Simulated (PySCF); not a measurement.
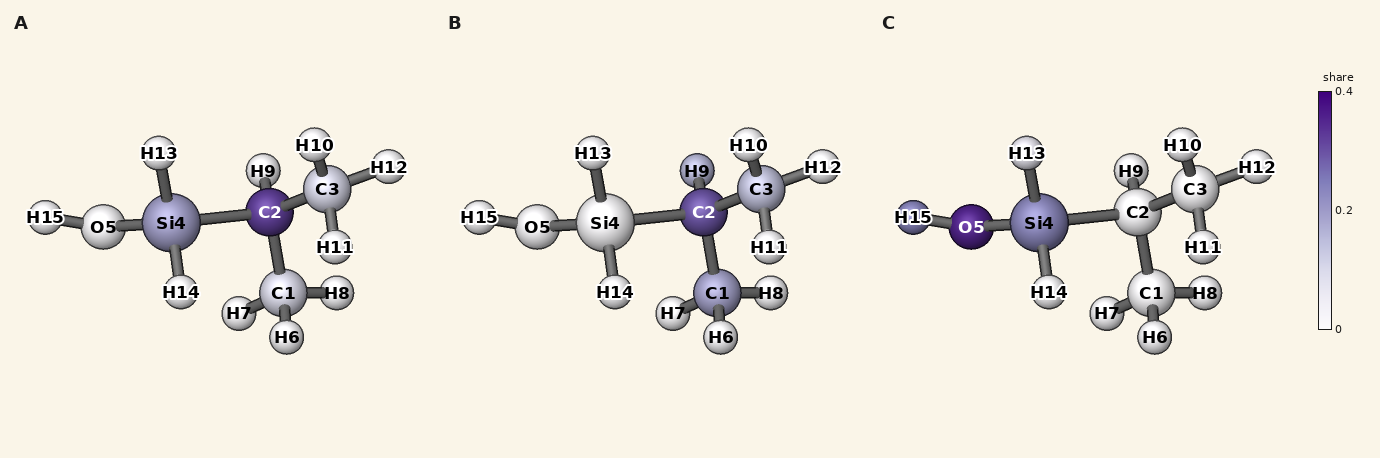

Each panel colours the atoms by their Löwdin share in one orbital (up to four of the largest shares; other atoms are shown as zero). Geometry: a distorted geometry made from a computed GFN2-xTB structure, not a minimum. Method: B3LYP/def2-SVPD (PySCF 2.14.0).

### The panels show the HOMO−2, HOMO, LUMO, in some order. Which is which?

A: HOMO, −7.27 eV; C2 0.32, Si4 0.19, C3 0.10, C1 0.09
B: HOMO−2, −8.85 eV; C2 0.29, C1 0.18, H9 0.15, C3 0.13
C: LUMO, −0.38 eV; O5 0.35, H15 0.23, Si4 0.23, H13 0.06

Run time: the TDDFT B3LYP/def2-SVPD run behind this (15 atoms in its input) needed 20 s (wall time) on one thread (processor not recorded).
